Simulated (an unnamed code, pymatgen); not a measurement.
# From a powder pattern to the unit cell

A single-phase powder gives the lines below with Mo Kα (mean) X-rays, λ = 0.71073 Å. It contains Pb, Fe, C and B. Its calculated density is 7.75 g/cm³.

The pattern is calculated, not measured: kinematic powder X-ray diffraction, neutral independent atoms without anomalous dispersion, Lorentz-polarisation factor of an unpolarised beam without monochromator (pymatgen; isotropic B of 0.86 Å² (Pb), 1.25 Å² (Fe), 1.4 Å² (C) and 2.09 Å² (B)). Listed are lines of intensity 0.1 or more between 2° and 35°.

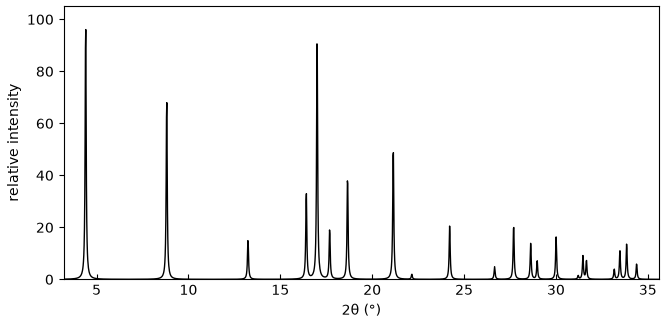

```csv
2θ (°),I
4.405,100.0
8.816,70.5
13.241,15.8
16.413,34.0
17.002,93.9
17.686,19.4
18.660,40.2
21.146,51.9
22.157,1.9
24.218,20.7
26.663,4.8
27.699,21.2
28.628,13.8
28.979,7.3
30.010,16.3
31.212,1.4
31.470,8.9
31.661,7.3
33.175,3.9
33.483,10.9
33.851,13.7
34.393,6.0
```

**Task.** Index the lines, give the cell and say what the absences tell of the space group.

A cell with hexagonal axes accounts for every line: 1/d² = 4(h² + hk + k²)/(3a²) + l²/c². Least squares over the listed lines gives 4/(3a²) = 0.161341 and 1/c² = 0.011695 Å⁻².

| 2θ (°) | 1/d² obs | hkl | 1/d² calc |
| --- | --- | --- | --- |
| 4.405 | 0.01170 | 001 | 0.01170 |
| 8.816 | 0.04678 | 002 | 0.04678 |
| 13.241 | 0.10526 | 003 | 0.10526 |
| 16.413 | 0.16134 | 100 | 0.16134 |
| 17.002 | 0.17304 | 101 | 0.17304 |
| 17.686 | 0.18713 | 004 | 0.18713 |
| 18.660 | 0.20813 | 102 | 0.20812 |
| 21.146 | 0.26660 | 103 | 0.26660 |
| 22.157 | 0.29238 | 005 | 0.29238 |
| 24.218 | 0.34845 | 104 | 0.34847 |
| 26.663 | 0.42103 | 006 | 0.42103 |
| 27.699 | 0.45373 | 105 | 0.45373 |
| 28.628 | 0.48403 | 110 | 0.48402 |
| 28.979 | 0.49572 | 111 | 0.49572 |
| 30.010 | 0.53079 | 112 | 0.53080 |
| 31.212 | 0.57309 | 007 | 0.57307 |
| 31.470 | 0.58236 | 106 | 0.58237 |
| 31.661 | 0.58927 | 113 | 0.58928 |
| 33.175 | 0.64536 | 200 | 0.64536 |
| 33.483 | 0.65705 | 201 | 0.65706 |
| 33.851 | 0.67115 | 114 | 0.67115 |
| 34.393 | 0.69216 | 202 | 0.69214 |

Cell: a = 2.8747 Å, c = 9.2468 Å; volume 66.2 Å³.

In the true structure no condition holds for general hkl: the lattice is primitive. The space group sets no further condition on zones or rows. Absences alone leave P3, P-3, P312, P321, P3m1, P31m, P-31m, P-3m1, P6, P-6, P6/m, P622, P6mm, P-6m2, P-62m and P6/mmm; intensities must choose among them.

The cell's mass is ρV/1.6605 = 309 u, which 1 × FeB2PbC2 (308.69 u each) matches.

Structure used (FeB2PbC2, P-6m2 (no. 187)):

| site | atom | x | y | z |
| --- | --- | --- | --- | --- |
| 1f | Pb | 2/3 | 1/3 | 1/2 |
| 1a | Fe | 0 | 0 | 0 |
| 2g | C | 0 | 0 | 0.2132 |
| 2i | B | 2/3 | 1/3 | 0.2029 |

A made-up structure: cell and coordinates come from a PBE relaxation of a made-up starting structure.

Measured cost of the runs behind these results (FeB2PbC2), all on 4 threads of Arm Neoverse V2, shared host:

| program | run | level | atoms | k-mesh | cutoff | wall time |
| --- | --- | --- | --- | --- | --- | --- |
| pymatgen | X-ray powder pattern | – | – | – | – | 1.2 s |
| unnamed code | cell relaxation | PBE, spin-polarised | 6 | 10×10×4 | 420 eV | 58 s |

[Logs are printed without paths, hosts, clocks, repeated set-up lines and the standing remarks that a program may print on its own settings, such as how far it seeks lower states.]

[A formula made up here can match a known compound.]
